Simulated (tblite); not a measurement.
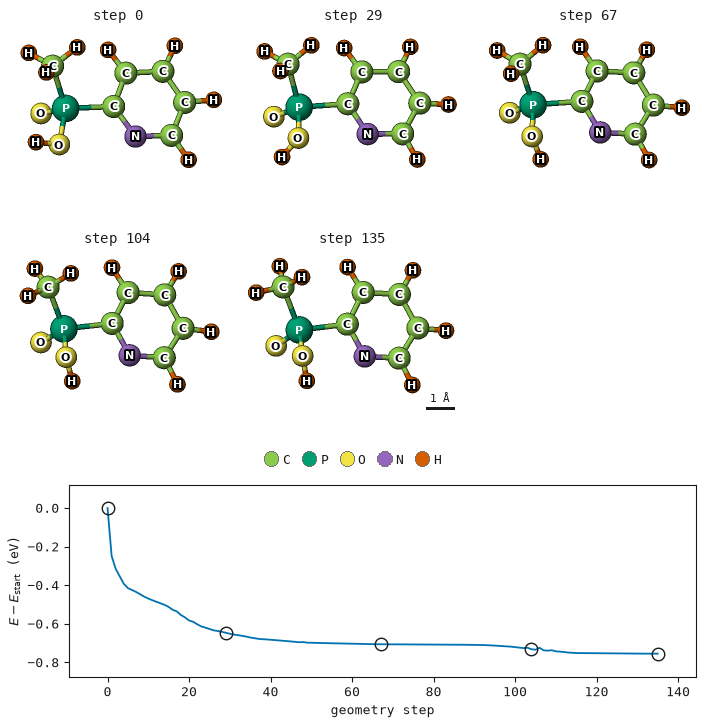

Frames of a relaxation of C6H8NO2P, marked on the history of the run. Style: ball-and-stick. Shown at a tilt.

These are results of GFN2-xTB geometry optimisation, gas phase (tblite 0.8.0), not measurements. 

Q: What happens along the run?

A: The energy falls by 0.755 eV in 135 geometry steps. The atom that moves furthest after the best rigid fit is an H atom (1.48 Å). Largest moves by element: H 1.48 Å, O 0.63 Å, C 0.27 Å, N 0.24 Å, P 0.16 Å. Some distances before and after: O–P 1.698 → 1.603 Å, C–H 1.121 → 1.085 Å, C–N 1.356 → 1.321 Å, H–O 0.994 → 0.961 Å. Among the angles between lasting bonds that change: P–C–N 120.7° → 109.6°, P–C–C 116.1° → 126.7°, C–P–O 110.0° → 116.4°. Groups turn about O–P by about 125°, C–P by about 60°. From step 0 to 29: an H atom moves most (0.95 Å), energy −0.646 eV. From step 29 to 67: an H atom moves most (0.86 Å), energy −0.060 eV. From step 67 to 104: an H atom moves most (0.55 Å), energy −0.025 eV. From step 104 to 135: an H atom moves most (0.45 Å), energy −0.023 eV.

```csv
step,"E − E(0), eV"
0,0.0000
1,-0.2479
2,-0.3151
3,-0.3545
4,-0.3932
5,-0.4147
6,-0.4245
7,-0.4349
8,-0.4467
9,-0.4589
10,-0.4692
17,-0.5358
23,-0.6135
30,-0.6515
36,-0.6742
43,-0.6879
49,-0.6976
56,-0.7013
63,-0.7049
69,-0.7063
76,-0.7068
82,-0.7075
89,-0.7089
96,-0.7142
102,-0.7256
109,-0.7367
115,-0.7515
122,-0.7535
128,-0.7545
135,-0.7548
```

The GFN2-xTB geometry optimisation behind this (18 atoms in its input) needed 0.87 s on one thread of Arm Neoverse V2, with a peak memory of 0.18 GiB. The host was shared, so the time is rough.
